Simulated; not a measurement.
# CH3AlOSn: what the fields show

Input

```
crystal:
  periodic: [false, false, false]
  atoms:
    - {symbol: C, position_ang: [-0.847377, 0.429052, -1.328424]}
    - {symbol: Al, position_ang: [-0.439555, 0.875027, 0.436608]}
    - {symbol: O, position_ang: [0.687126, -0.484539, 0.733754]}
    - {symbol: Sn, position_ang: [0.203469, -1.317916, -1.437422]}
    - {symbol: H, position_ang: [0.990014, -0.932610, 1.525817]}
    - {symbol: H, position_ang: [-1.455248, 0.872461, -2.123032]}
    - {symbol: H, position_ang: [-0.717180, 1.868496, 1.643249]}
basis:
  gaussian: {orbitals: def2-TZVPD}
hamiltonian: {xc: pbe0}
output: {forces: true, orbitals: {seedname: orbitals}}
```

Command:

```sh
dft run input.yaml --threads 1 --pin off --max-ram 2610MiB --events-out events.jsonl --progress --plain --runs-dir runs
```

Geometry: PBE0-D3(BJ)/def2-SVP; core potentials replace the inner electrons of Sn.

Level of theory: isolated molecule in a Gaussian basis; Kohn-Sham density functional theory, functional PBE0.

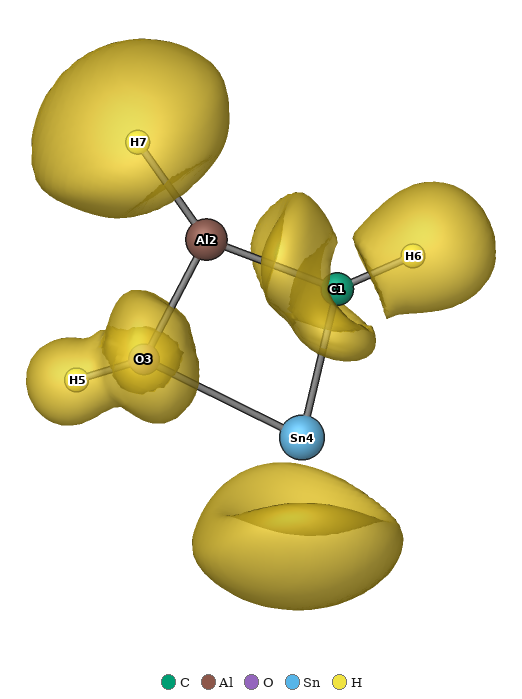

Figure 1. Isosurface of the electron localisation function at 0.75 (yellow), seen at a tilt. Only the valence region is drawn (cores and ρ < 0.01 e/Å³ removed).

Where are the electrons localised?

Answer. The ELF exceeds this value in two regions around hydrogen nuclei, one lobe of the valence shell of C pointing towards Al (polar bonds), one lobe on Sn, pointing away from the bonds (lone pairs) and one joined region spread over several atoms (H, O), in which their bonds and any lone pairs are merged.


Al–O (1.79 Å): the ELF peaks at about 0.90 in the valence shell of O, 0.6 Å from its nucleus, and is about 0.45 at the midpoint. C–Al (1.87 Å): the ELF peaks at about 0.90 between the atoms; a shared but strongly polarised pair.

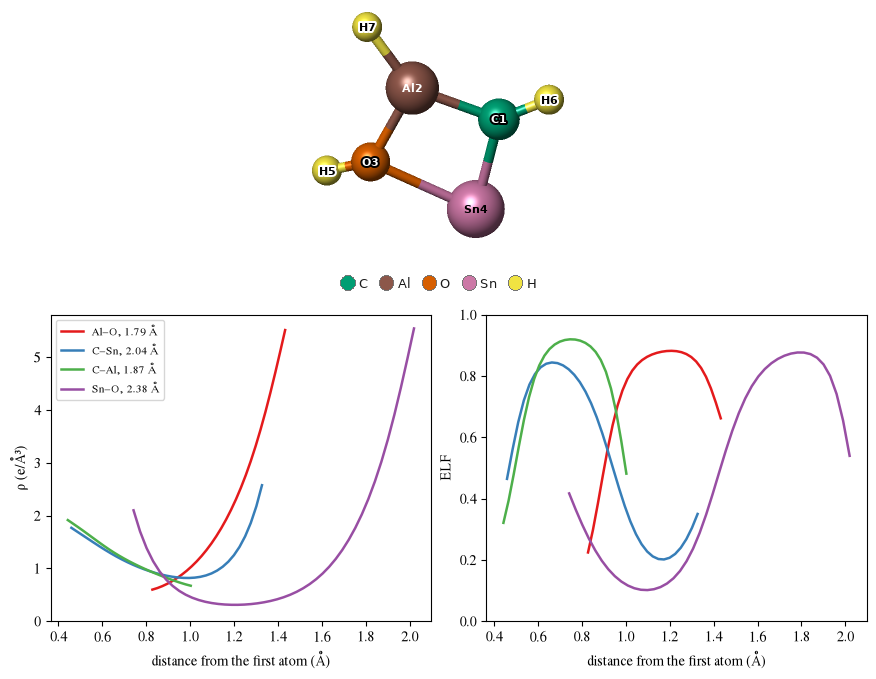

Figure 2. Electron density and electron localisation function along straight lines between neighbouring atoms. The curves leave out the atomic cores. The structure is drawn too.

Compare the contacts.

Answer. Al–O (1.79 Å): ρ is about 0.71 e/Å³ halfway; the ELF peaks at about 0.90 in the valence shell of O, 0.6 Å from its nucleus, and is about 0.45 at the midpoint.
C–Sn (2.04 Å): ρ is about 0.82 e/Å³ halfway; the ELF peaks at about 0.85 in the valence shell of C, 0.7 Å from its nucleus, and drops to about 0.20 between the two atoms.
C–Al (1.87 Å): the density is about 0.76 e/Å³ at the midpoint; the ELF peaks at about 0.90 between the atoms, as expected for a polar covalent bond.
Sn–O (2.38 Å): the density is about 0.31 e/Å³ at the midpoint; the ELF is about 0.10 at the midpoint.

Timing: the run behind this (7 atoms in its input) took 14 s of wall time on one thread of Arm Neoverse V1. The host was shared, so the time is rough. The program was a development build.
